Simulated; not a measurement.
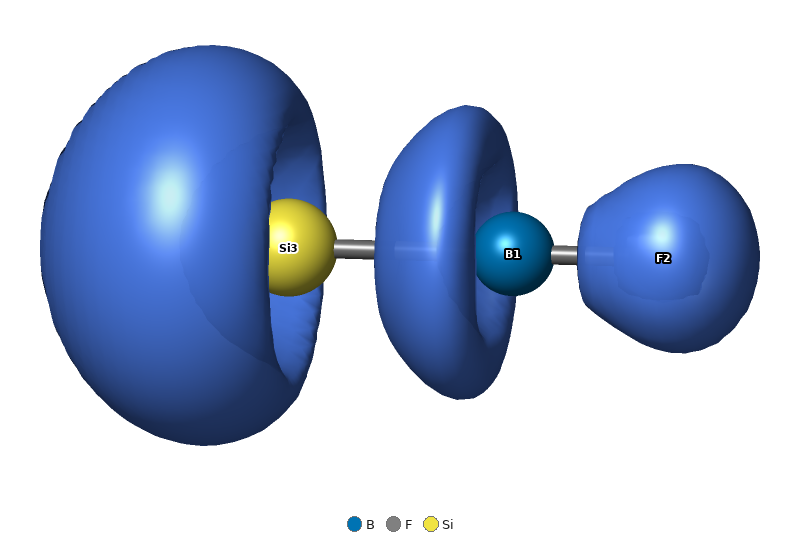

The picture shows: BFSi (SMILES FB=[Si]) (triplet). Isosurface of the ELF at 0.75 (blue), seen from one side. Only the valence region is drawn (cores and ρ < 0.01 e/Å³ removed).

Geometry: PBE0-D3(BJ)/def2-SVP.

All numbers below come from an electronic-structure code, isolated molecule in a Gaussian basis; Kohn-Sham density functional theory, functional PBE0.

**Where are the electrons localised?**

The ELF exceeds this value in one region between bonded B–Si atoms (shared pairs), one region on F in which the atom's valence shell and bonds are merged and one lobe on Si, pointing away from the bonds (non-bonding electrons).

Values along some short contacts:
B–F (1.28 Å): the ELF peaks at about 0.85 between the atoms; a short, strongly polar bond. Si–B (1.90 Å): the ELF peaks at about 0.90 between the atoms, as expected for localised, covalent bonding.

The run behind this (3 atoms in its input) took 3 s (wall time) on one thread of Intel Xeon Platinum 8488C (Sapphire Rapids). The host was shared with other jobs. The program was a development build.
